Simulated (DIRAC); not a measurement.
**HF/dyall-cv2z (X2C-1eSO, open shell 1 in 2 spinors, uncontracted yes) run of GaSe**

Wanted: a point of an energy scan of GaSe. 

The results are computed with DIRAC 26.1 (patched).

14 further runs of the same task are left out: 2 that didn't finish, 12 set aside as unsound or not needed.

## 1. Starting point

GaSe has 2 atoms, charge 0, and is taken as a doublet.

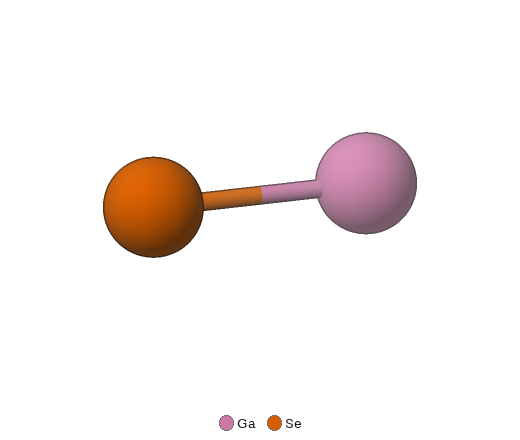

Viewed from a chosen angle; gallium pink, selenium orange.

## 2. A point of an energy scan at HF/dyall-cv2z (X2C-1eSO, open shell 1 in 2 spinors, uncontracted yes)

Input file mol.xyz:

```xyz
2
geometry
Ga      0.00000000      0.00000000      0.00000000
Se      0.00000000      0.00000000      2.38029840
```

Input file hf.inp:

```
! GaSe
**DIRAC
.WAVE FUNCTION
**HAMILTONIAN
.X2C
.NOAMFI
**INTEGRALS
*READIN
.UNCONTRACT
**WAVE FUNCTION
.SCF
*SCF
.CLOSED SHELL
 64
.OPEN SHELL
 1
 1/2
**MOLECULE
*BASIS
.DEFAULT
dyall.cv2z
*END OF INPUT
```

Started as:

```sh
$ pam --inp=hf.inp --mol=mol.xyz --noarch --mw=122 --aw=276
```

What it wrote:

```text
[...]
It.    1    -2325.977840117      0.00D+00  0.00D+00  0.00D+00               0.06741500s   Atom. scrpot
[...]
It.   18    -4370.489558351      1.06D-10  9.02D-08  7.10D-08   DIIS   9    0.70200000s   LL
[...]
* Convergence after   18 iterations.
[...]
                                   TOTAL ENERGY
                                   ------------
   Charge of molecule : 0
   Electronic energy                        :    -4604.8100872026043
   Other contributions to the total energy
   Nuclear repulsion energy                 :      234.3205288519188
[...]
   Total energy                             :    -4370.4895583506859
[...]
  * Closed shell, f = 1.0000
   -468.0375667750  ( 2)      -383.7199127892  ( 2)       -62.2903213124  ( 2)       -55.7243716883  ( 2)       -54.0600433280  ( 2)
    -49.2959594741  ( 2)       -43.4988312277  ( 2)       -42.3868127039  ( 2)        -9.1664057882  ( 2)        -6.8440468730  ( 2)
     -6.5953246517  ( 2)        -6.5915101904  ( 2)        -4.6408650177  ( 2)        -4.4846353147  ( 2)        -2.5775669144  ( 2)
     -2.5264023908  ( 2)        -1.1950553422  ( 2)        -1.1660981885  ( 2)        -0.8619471345  ( 2)        -0.4893001183  ( 2)
[...]
  * Closed shell, f = 1.0000
    -54.0584807781  ( 2)       -42.3874667794  ( 2)        -6.5921656050  ( 2)        -4.4869547027  ( 2)        -2.5803890900  ( 2)
     -2.5267142632  ( 2)        -1.1982223592  ( 2)        -1.1654782456  ( 2)
  * Open shell #1, f = 0.5000
     -0.2790072446  ( 2)
  * Virtual eigenvalues, f = 0.0000
      0.0477090192  ( 2)         0.3986811618  ( 2)         0.4672774062  ( 2)         0.4856854771  ( 2)         0.7047536842  ( 2)
      0.7454876564  ( 2)         0.9111211361  ( 2)         2.2885607302  ( 2)         2.2995258691  ( 2)         2.3202308521  ( 2)
[...]
  * Closed shell, f = 1.0000
     -2.5280222981  ( 2)        -1.1697251998  ( 2)
  * Virtual eigenvalues, f = 0.0000
      0.4733318210  ( 2)         0.7828435761  ( 2)         2.2971405392  ( 2)         2.3044797193  ( 2)         2.3229005383  ( 2)
      3.7202038747  ( 2)         3.9376976224  ( 2)         3.9488644704  ( 2)         8.4144617218  ( 2)        10.3782782115  ( 2)
[...]
* HOMO - LUMO gap:
    E(LUMO) :     0.03897040 au (symmetry E1 )
  - E(HOMO) :    -0.27900724 au (symmetry E1 )
  ------------------------------------------
    gap     :     0.31797764 au
[...]
```

It took 16 s on 1 thread of Arm Neoverse V1, shared host.

## 3. What came out

At HF/dyall-cv2z (X2C-1eSO, open shell 1 in 2 spinors, uncontracted yes):

| quantity | value |
| --- | --- |
| total energy | -4370.48956 Eh |
| HOMO energy (partly filled) | -7.59 eV |
| LUMO energy | 1.06 eV |
